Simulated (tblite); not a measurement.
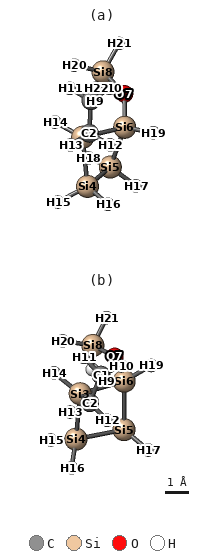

The structure of C₂H₁₄OSi₅ before (top) and after (bottom) a relaxation, at one scale.

The picture is a ball-and-stick view, seen from a free direction.

The calculation used GFN2-xTB geometry optimisation, gas phase (tblite 0.8.0). 

> Describe what moved and what it gained.

The largest move after the best rigid fit is that of H18, 1.73 Å. Largest moves by element: H 1.73 Å, Si 0.86 Å, C 0.72 Å, O 0.53 Å. Some distances before and after: Si3–Si6 2.279 → 2.365 Å, Si3–Si4 2.298 → 2.376 Å, Si4–Si5 2.288 → 2.366 Å, Si5–Si6 2.295 → 2.360 Å. Among the angles between lasting bonds that change: O7–Si6–H19 112.0° → 98.1°, Si3–Si6–H19 113.0° → 126.4°, Si5–Si6–H19 113.7° → 125.3°. Among other motions, torsion angles change about Si3–Si4 by about 40°, Si4–Si5 by about 40°. Over 258 geometry steps the energy falls by 17.8 kcal/mol. The run took 7.2 s on 1 thread of Intel(R) Xeon(R) Processor, on a shared host.
